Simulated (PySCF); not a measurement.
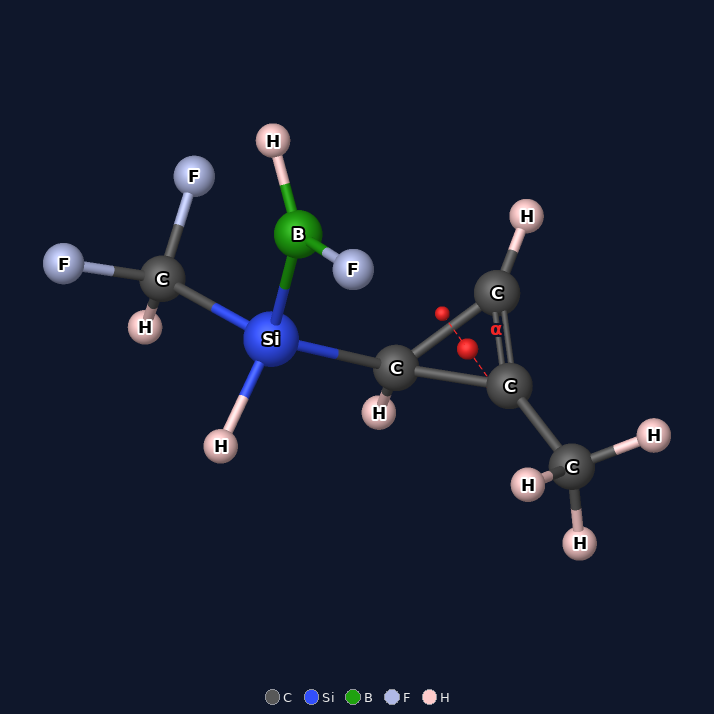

The small points mark where nucleus-independent chemical shifts (NICS) were computed: at the centre of each lettered ring and 1 Å above and below it. Computed geometry: GFN2-xTB optimisation. No frequency run is at hand to confirm it as a minimum. Properties computed with GIAO PBE0/pcSseg-1 NMR shielding, non-relativistic, gas phase (PySCF 2.14.0).

Give NICS(0), NICS(1) and the out-of-plane component NICS(1)zz for each ring (means of the two sides).

| ring | members | NICS(0) | NICS(1) | NICS(1)zz |
| --- | --- | --- | --- | --- |
| α | C3 | −29.7 | −5.9 | −14.4 |

Values in ppm.

The geometry is semi-empirical. Around B, Si such bond lengths and angles can be off by a tenth of an ångström or more and by several degrees, and values that hang on the shape move with them.

Timing: the PBE0/pcSseg-1 NMR shielding run behind this (18 atoms in its input) took 3.8 min on one thread of Intel Xeon at 2.5 GHz, with a peak memory of 0.97 GiB. The host was shared, so the time is rough.
